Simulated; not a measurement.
Redistribution: C4H9I + C2H4O2 → C4H10O + C2H3IO

Species: C4H9I `CC(C)(C)I`, singlet; C2H4O2 (acetic acid) `CC(=O)O`, singlet; C4H10O (tert-butanol) `CC(C)(C)O`, singlet; C2H3IO (acetyl iodide) `CC(=O)I`, singlet. The partners trade I for OH; both sit on C, so the bond types are kept.

Shapes, held fixed at every level: PBE0-D4/def2-TZVP. Flexible molecules stand in one conformer, not always the lowest. Programs: an electronic-structure code. Electronic energies: no zero-point or thermal term.

```tsv
level	kind	ΔE (kJ/mol)	less CCSD(T)/def2-TZVPP
PBE0-D4/def2-TZVPP	global hybrid	+68.2	-2.4
r2SCAN0-D4/def2-TZVPP	global hybrid	+68.8	-1.8
wB97M-V/def2-TZVPP	range-separated hybrid	+70.3	-0.3
MP2/def2-SVP	perturbation theory	+77.6	+7.0
CCSD/def2-SVP	coupled cluster or CI	+75.7	+5.1
CCSD/def2-TZVPP	coupled cluster or CI	+72.9	+2.3
CCSD(T)/def2-TZVPP	coupled cluster or CI	+70.6	0.0
```

The highest level, CCSD(T)/def2-TZVPP, gives ΔE = +70.6 kJ/mol; the levels span +68.2 to +77.6. The column of differences is taken from that level and isn't an error. No measured value is set beside it here. For atoms past krypton def2 sets carry core potentials with scalar relativity. Correlated rows may include outer-core shells of I, which these sets cover unevenly.

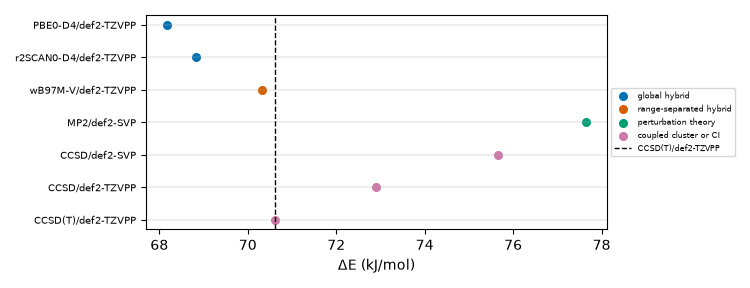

The values of the table, level by level.

Time and hardware: 23 timed runs behind this (inputs of 7 to 15 atoms) took 1.1 s to 17 min of wall time each (median 6 s), on 2 to 4 threads of AMD EPYC 7R13 or Arm Neoverse V1 (where recorded), plus one NVIDIA H100 GPU for 6 of the runs. Some hosts and some GPUs were shared with other jobs. The program was a development build.
